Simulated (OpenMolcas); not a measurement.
## Run report: TiOF$_{2}$, single-point calculation

- system: TiOF$_{2}$, SMILES [O]=[Ti]([F])[F]
- method: CASPT2/STO-3G (OpenMolcas 26.06)

The geometry comes from this level: GFN2-xTB.

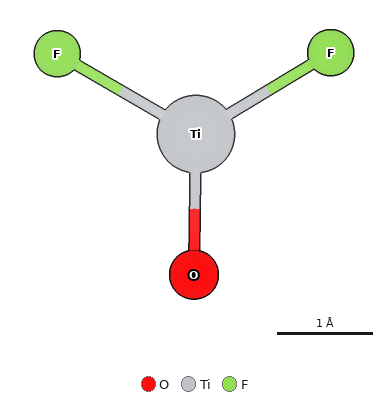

Figure 1. The structure as given in the input (ball-and-stick view, seen on its broad side). Sticks mark near contacts.

### Key numbers

- outcome: converged
- total energy: −1110.157414 hartree
- CASSCF energy: −1110.035361 hartree
- basis functions: 33
- hardware: 1 thread of Arm Neoverse V2, 24 GiB of memory available, shared host
- wall time: 2.6 s
- peak memory: 0.083 GiB

### Input file
```
* F2OTi CASPT2

&GATEWAY
  COORD
  4
  angstrom
  O        0.126060       0.507440       1.465250
  Ti      -0.303530      -0.166110       0.083020
  F        0.833410      -1.354510      -0.428040
  F       -0.655940       1.013190      -1.120230
  BASIS=STO-3G
  GROUP=NoSym
  RICD

&SEWARD

&RASSCF
  FILEORB=$CurrDir/step2.RasOrb
  SPIN=1
  NACTEL=8 0 0
  INACTIVE=20
  RAS2=8
  ORBLISTING=Nothing
  ORBAPPEAR=Compact

&CASPT2
  IMAGINARY=0.2
```

Launched with:
```bash
export MOLCAS_MEM=1860
pymolcas step3.input > step3.log
```

### Log
```
--- Start Module: gateway ---

                                              &GATEWAY

                       available to each process: 1.9 GB of memory, 1 thread

++    Symmetry information:
      ---------------------

                    Character Table for C1

                             E
                    a        1  x, y, xy, Rz, z, xz, Ry, yz, Rx, I
--

++    Basis set information:
      ----------------------

      Basis set label: O.STO-3G.........

      Electronic valence basis set:
      ------------------
      Associated Effective Charge   8.000000 au
      Associated Actual Charge      8.000000 au
      Nuclear Model: Point charge

      Shell  nPrim  nBasis  Cartesian Spherical Contaminant
         s       6       2        X
         p       3       1        X

      Basis set label: TI.STO-3G.........

      Electronic valence basis set:
      ------------------
      Associated Effective Charge  22.000000 au
      Associated Actual Charge     22.000000 au
      Nuclear Model: Point charge

      Shell  nPrim  nBasis  Cartesian Spherical Contaminant
         s      12       4        X
         p       9       3        X
         d       3       1                 X

      Basis set label: F.STO-3G.........

      Electronic valence basis set:
      ------------------
      Associated Effective Charge   9.000000 au
      Associated Actual Charge      9.000000 au
      Nuclear Model: Point charge

      Shell  nPrim  nBasis  Cartesian Spherical Contaminant
         s       6       2        X
         p       3       1        X
--

++    Molecular structure info:
      -------------------------

                    ************************************************
                    **** Cartesian Coordinates / bohr, angstrom ****
                    ************************************************

     Center  Label                x              y              z                     x              y              z
        1      O1               0.238219       0.958923       2.768921              0.126060       0.507440       1.465250
        2      TI2             -0.573589      -0.313902       0.156885             -0.303530      -0.166110       0.083020
        3      F3               1.574917      -2.559653      -0.808878              0.833410      -1.354510      -0.428040
        4      F4              -1.239547       1.914652      -2.116928             -0.655940       1.013190      -1.120230

                    ***************************************
                    *    InterNuclear Distances / bohr    *
                    ***************************************

               1 O1            2 TI2           3 F3            4 F4
    1 O1       0.000000
    2 TI2      3.016927        0.000000
    3 F3       5.193052        3.254561        0.000000
    4 F4       5.193143        3.252719        5.445328        0.000000

                    *******************************************
                    *    InterNuclear Distances / angstrom    *
                    *******************************************

               1 O1            2 TI2           3 F3            4 F4
    1 O1       0.000000
    2 TI2      1.596489        0.000000
    3 F3       2.748045        1.722240        0.000000
    4 F4       2.748093        1.721265        2.881544        0.000000
--

            Nuclear Potential Energy            222.65161202 au

--- Stop Module: gateway /rc=_RC_ALL_IS_WELL_ ---

--- Start Module: seward ---

                                              &SEWARD

                       available to each process: 1.9 GB of memory, 1 thread

               SEWARD will generate:
                  Multipole Moment integrals up to order  2
                  Kinetic Energy integrals
                  Nuclear Attraction integrals (point charge)
                  One-Electron Hamiltonian integrals
                  Velocity integrals
                  Orbital angular momentum around ( -0.1699  -0.1174  -0.0370 )
                  Velocity quadrupole around ( -0.1699  -0.1174  -0.0370 )
                  RI decomposed two-electron repulsion integrals stored Cholesky style
                   - acCD auxiliary basis
                   - CD Threshold:   1.00E-04

                   Integrals are discarded if absolute value <: 1.00E-14
                   Integral cutoff threshold is set to       <: 1.00E-16

            Nuclear Potential Energy            222.65161202 au

      Basis set specifications :
      Symmetry species         a
      Basis functions           33

--- Stop Module: seward /rc=_RC_ALL_IS_WELL_ ---

--- Start Module: rasscf ---

                                              &RASSCF

                       available to each process: 1.9 GB of memory, 1 thread

      Header of the ONEINT file:
      --------------------------

      OrdInt status: non-squared

      Cartesian coordinates in angstrom:
      -----------------------------------------------------
      No.  Label        X            Y            Z
      -----------------------------------------------------
       1   O1         0.12606000   0.50744000   1.46525000
       2   TI2       -0.30353000  -0.16611000   0.08302000
       3   F3         0.83341000  -1.35451000  -0.42804000
       4   F4        -0.65594000   1.01319000  -1.12023000
      -----------------------------------------------------
      Nuclear repulsion energy =  222.65161202

++    Wave function specifications:
      -----------------------------

      Number of closed shell electrons          40
      Number of electrons in active shells       8
      Max number of holes in RAS1 space          0
      Max nr of electrons in RAS3 space          0
      Number of inactive orbitals               20
      Number of active orbitals                  8
      Number of secondary orbitals               5
      Spin quantum number                      0.0
      State symmetry                             1
--

++    Orbital specifications:
      -----------------------

      Symmetry species                           1
                                                 a
      Frozen orbitals                            0
      Inactive orbitals                         20
      Active orbitals                            8
      RAS1 orbitals                              0
      RAS2 orbitals                              8
      RAS3 orbitals                              0
      Secondary orbitals                         5
      Deleted orbitals                           0
      Number of basis functions                 33
--

++    CI expansion specifications:
      ----------------------------

      Number of CSFs                          1764
      Number of spin combinations             2485
      Number of determinants                  4900
      Number of root(s) required                 1
      Root chosen for geometry opt.              1
      CI root used                               1

      highest root included in the CI            1
      max. size of the explicit Hamiltonian    200
--

++    Optimization specifications:
      ----------------------------

      RASSCF algorithm: LK RI/DF
      Maximum number of macro iterations       200
      Maximum number of SX iterations          100
      Threshold for RASSCF energy            1.000E-08
      Threshold for max MO rotation          1.000E-01
      Threshold for max BLB element          1.000E-04
      Level shift parameter                  5.000E-01
      Make Quasi-Newton update
--

      The MO-coefficients are taken from the file:
      step2.RasOrb
      Title: RASSCF average (pseudo-natural) orbitals

      Total molecular charge    0.00

      ************************************************************************************************************************
      *                                            Wave function control section                                             *
      ************************************************************************************************************************

                                         RASSCF iterations: Energy and convergence statistics
                                         ----------------------------------------------------

          iter iter root      energy       change     param      element    value   shift minimum  type update hh:mm:ss
 Nr of preliminary CI iterations:   5
      Total energies have been shifted. Add                -1000.00 au
        1   1    6    1  -110.03535825    0.00E+00   3.23E-04   14  28 1  1.88E-04*  0.01   0.00    SX    NO    0:00:00
        2   1    5    1  -110.03535832   -7.26E-08*  1.50E-04   14  28 1  4.31E-05   0.01   0.00    SX    NO    0:00:00
        3   1    5    1  -110.03535832   -3.72E-09   6.62E-05   21  32 1  1.32E-05   0.01   0.00    SX    NO    0:00:00
        4   6    6    1  -110.03536127   -2.95E-06*  2.50E-04   14  28 1 -1.26E-04*  0.01   0.00    SX    NO    0:00:00
        5   1    5    1  -110.03536130   -3.13E-08*  3.16E-04   18  32 1 -6.24E-05   0.01   1.26    QN   YES    0:00:00
        6   3    5    1  -110.03536132   -1.89E-08*  8.89E-05   14  25 1  4.53E-05   0.01   0.80    QN   YES    0:00:00
        7   2    5    1  -110.03536132   -2.13E-09   3.43E-05   18  32 1 -2.78E-05   0.01   0.60    QN   YES    0:00:00
      Convergence after  7 iterations
        8   1    5    1  -110.03536133   -1.72E-09   3.43E-05   16  31 1  1.08E-05   0.01   0.60    QN   YES    0:00:00

      ************************************************************************************************************************
                                                      Wave function printout:
                       occupation of active orbitals, and spin coupling of open shells (u,d: Spin up or down)
      ************************************************************************************************************************

      Note: transformation to natural orbitals
      has been made, which may change the order of the CSFs.

      printout of CI-coefficients larger than  0.05 for root  1
      energy=   -1110.035361
      conf/sym  11111111     Coeff  Weight
             1  22220000  -0.96348 0.92829
            20  22200200   0.09196 0.00846
            32  22ud0ud0  -0.09275 0.00860
            39  2u2dud00  -0.06185 0.00383
            63  22020020   0.12126 0.01470
            71  2ud2u0d0   0.07119 0.00507
            88  20222000   0.05896 0.00348
           117  02220002   0.06421 0.00412
           120  22uu0dd0  -0.09175 0.00842
           124  2u2udd00   0.06382 0.00407
           137  2uu2d0d0  -0.06887 0.00474

      Natural orbitals and occupation numbers for root  1
      sym 1:   1.990366   1.971264   1.936969   1.951759   0.029083   0.047942   0.063041   0.009577

      ************************************************************************************************************************
      *                                                    Final results                                                     *
      ************************************************************************************************************************

++    Final optimization conditions:
      ------------------------------

      Average CI energy                           -1110.03536133
      RASSCF energy for state  1                  -1110.03536133
      Super-CI energy                                -0.00000000
      RASSCF energy change                            0.00000000
      Max change in MO coefficients               3.726E-05
      Max non-diagonal density matrix element     3.433E-05
      Maximum BLB matrix element                  1.076E-05
      (orbital pair  16,  31 in symmetry   1)
      Norm of electronic gradient            2.826E-05
--

      Final state energy(ies):
      ------------------------

::    RASSCF root number  1 Total energy:  -1110.03536133
      Von Neumann Entropy (Root   1) =  0.51853

      Mulliken population analysis for root number:  1
      -----------------------------------------------

++    Molecular charges:
      ------------------

      Mulliken charges per centre
      ---------------------------

                O1      TI2     F3      F4
      Total    8.2242 21.3212  9.2183  9.2364

      N-E     -0.2242  0.6788 -0.2183 -0.2364

      Total electronic charge=   48.000000

      Total            charge=   -0.000000
--

      Expectation values of various properties for root number:  1
      -----------------------------------------------------------

++    Molecular properties:
      ---------------------

      Charge (e):
                      =   -0.0000
      Dipole Moment (debye):
      Origin of the operator (angstrom)=   -0.0899   -0.0621   -0.0196
                   X= -3.0382E+00               Y= -2.1647E+00               Z= -6.5071E-01           Total=  3.7868E+00
      Quadrupole Moment (debye*angstrom):
      Origin of the operator (angstrom)=   -0.0899   -0.0621   -0.0196
                  XX= -2.5397E+01              XY=  3.5157E+00              XZ= -1.4480E+00              YY= -2.9701E+01
                  YZ= -1.0009E+00              ZZ= -3.2209E+01
      In traceless form (debye*angstrom)
                  XX=  5.5581E+00              XY=  5.2735E+00              XZ= -2.1720E+00              YY= -8.9842E-01
                  YZ= -1.5013E+00              ZZ= -4.6597E+00
--

      Average orbitals are written to the RASORB file
      Natural orbitals for root   1 are written to the RASORB.1 file
      Spin density orbitals for root   1 are written to the SPDORB.1 file

--- Stop Module: rasscf /rc=_RC_ALL_IS_WELL_ ---

--- Start Module: caspt2 ---

                                              &CASPT2

                       available to each process: 1.9 GB of memory, 1 thread

++    Wave function specifications:
      -----------------------------

      Number of closed shell electrons          22
      Number of electrons in active shells       8
      Max number of holes in RAS1 space          0
      Max number of electrons in RAS3 space      0
      Number of inactive orbitals               11
      Number of active orbitals                  8
      Number of secondary orbitals               5
      Spin quantum number                      0.0
      State symmetry                             1
      Number of CSFs                          1764
      Number of CASSCF root(s) available         1
      CASPT2 state passed to geometry opt.       1
      A file JOBMIX will be created
      This is a CASSCF or RASSCF reference function
--

++    Orbital specifications:
      -----------------------

      Symmetry species                           1
                                                 a
      Frozen orbitals                            9
      Inactive orbitals                         11
      Active orbitals                            8
      Secondary orbitals                         5
      Deleted orbitals                           0
      Number of basis functions                 33
--

++    CASPT2 specifications:
      ----------------------

      Type of calculation                        SS-CASPT2
      Fock operator                              state-specific
      IPEA shift                                 0.25
      Real shift                                 0.00
      Imaginary shift                            0.20
      The input orbitals will be transformed to quasi-canonical
--

--------------------------------------------------------------------------------
 Estimated memory requirements:
  POLY3 :                   450746
  RHS:                      266384
  SIGMA :                   278160
  PRPCTL:                        0
 Available workspace:    232477083

++ CASPT2 computation for group   1

********************************************************************************
 Multi-State initialization phase begins for group   1
--------------------------------------------------------------------------------
********************************************************************************
 Compute H0 matrices for state    1
--------------------------------------------------------------------------------
--------------------------------------------------------------------------------
 H0 matrices have been computed.

********************************************************************************
  CASPT2 EQUATION SOLUTION
--------------------------------------------------------------------------------

  Total nr of CASPT2 parameters:
   Before reduction:       28548
   After  reduction:       28365

 Variance of |WF0>:       0.3355007598

 The contributions to the second order correlation energy in atomic units.
-----------------------------------------------------------------------------------------------------------------------------
  IT.      VJTU        VJTI        ATVX        AIVX        VJAI        BVAT        BJAT        BJAI        TOTAL       RNORM
-----------------------------------------------------------------------------------------------------------------------------
   1    -0.004804   -0.009876   -0.001153   -0.022645   -0.024242   -0.000630   -0.002777   -0.053401   -0.119527    0.013362
   2    -0.004917   -0.009963   -0.001188   -0.023313   -0.024408   -0.000671   -0.002826   -0.053814   -0.121102    0.002308
   3    -0.004926   -0.009966   -0.001190   -0.023349   -0.024395   -0.000672   -0.002823   -0.053814   -0.121135    0.000557
   4    -0.004923   -0.009963   -0.001189   -0.023338   -0.024387   -0.000673   -0.002821   -0.053797   -0.121092    0.000108
   5    -0.004923   -0.009962   -0.001189   -0.023338   -0.024387   -0.000674   -0.002821   -0.053797   -0.121091    0.000024
   6    -0.004923   -0.009962   -0.001189   -0.023338   -0.024387   -0.000674   -0.002821   -0.053797   -0.121092    0.000005
   7    -0.004923   -0.009962   -0.001189   -0.023338   -0.024387   -0.000674   -0.002821   -0.053797   -0.121092    0.000001
-----------------------------------------------------------------------------------------------------------------------------

  FINAL CASPT2 RESULT:

      Reference energy:       -1110.0353613258
      E2 (Non-variational):      -0.1210921417
      Shift correction:          -0.0009601969
      E2 (Variational):          -0.1220523386
      Total energy:           -1110.1574136644
      Residual norm:              0.0000002421
      Reference weight:           0.95071

      Contributions to the CASPT2 correlation energy
      Active & Virtual Only:         -0.0018626520
      One Inactive Excited:          -0.0310822462
      Two Inactive Excited:          -0.0881472435

++ Denominators, etc.
--------------------------------------------------------------------------------------------------------------
 Report on small energy denominators, large coefficients, and large energy contributions.
CASE  SYMM ACTIVE-MIX  NON-ACTIVE INDICES          DENOMINATOR     RHS VALUE       COEFFICIENT     CONTRIBUTION
AIVX     1  Mu1.0009  In1.015 Se1.032               2.28406199     -0.06033080      0.02747880     -0.00165782
BJAIP    1  Se1.031 In1.020 Se1.031 In1.020         1.67236670      0.04632349     -0.02730864     -0.00126503
BJAIM    1  Se1.031 In1.019 Se1.031 In1.020         1.81500633     -0.04526172      0.02616296     -0.00118418
--

   (Skipping property calculation,
    use PROP keyword to activate)
--

  Total CASPT2 energies:
::    CASPT2 Root  1     Total energy:  -1110.15741366

  A NEW JOBIPH FILE NAMED 'JOBMIX' IS PREPARED.
********************************************************************************
--- Stop Module: caspt2 /rc=_RC_ALL_IS_WELL_ ---

.##################.
.# Happy landing! #.
.##################.

    Timing: Wall=2.40 User=2.12 System=0.26
```
